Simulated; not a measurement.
```sh
dft run in.yaml --threads 2 --pin off --events-out ev --progress --plain --max-ram 4352MiB
```

```yaml
crystal:
  periodic: [false, false, false]
  atoms:
    - {symbol: C, position_ang: [-0.968612, -0.267116, -0.659999]}
    - {symbol: N, position_ang: [-0.127512, -0.480734, 0.321306]}
    - {symbol: C, position_ang: [1.215746, -0.103103, 0.604132]}
    - {symbol: H, position_ang: [-0.463507, -1.144128, 1.012470]}
    - {symbol: H, position_ang: [-0.456511, 0.461640, -1.335943]}
    - {symbol: H, position_ang: [1.479537, 0.786959, 0.022005]}
    - {symbol: H, position_ang: [1.329038, 0.082330, 1.680365]}
basis:
  gaussian: {orbitals: "def2-TZVPPD.json"}
total_charge: -1
hamiltonian: {xc: r2scan, dispersion: d4}
```

Work out the structure from the coordinates.

It has 7 atoms: 2 carbon, 4 hydrogen and 1 nitrogen (C2H4N(-)). This geometry has C1 symmetry. Coordination: 1 C bent; 1 N trigonal planar; 1 C trigonal pyramidal.

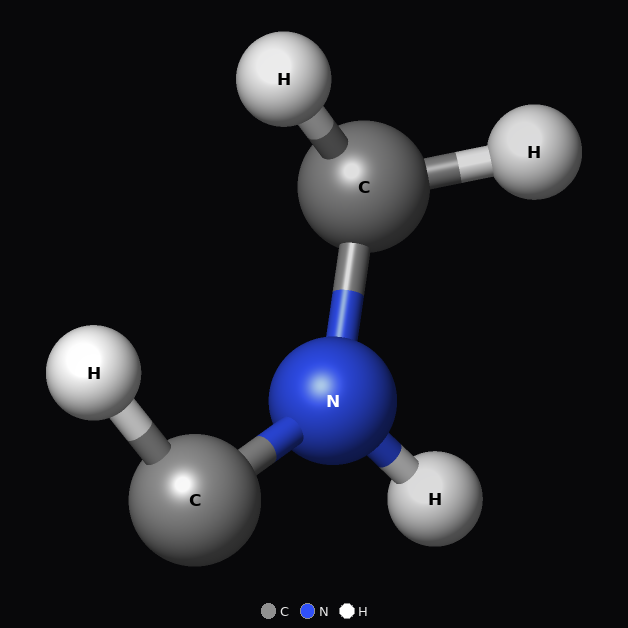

The r2SCAN-D4/def2-TZVPPD run behind this (7 atoms in its input) took 2.7 s on 2 threads of Arm Neoverse V2. The host was shared, so the time is rough. The program was a development build.
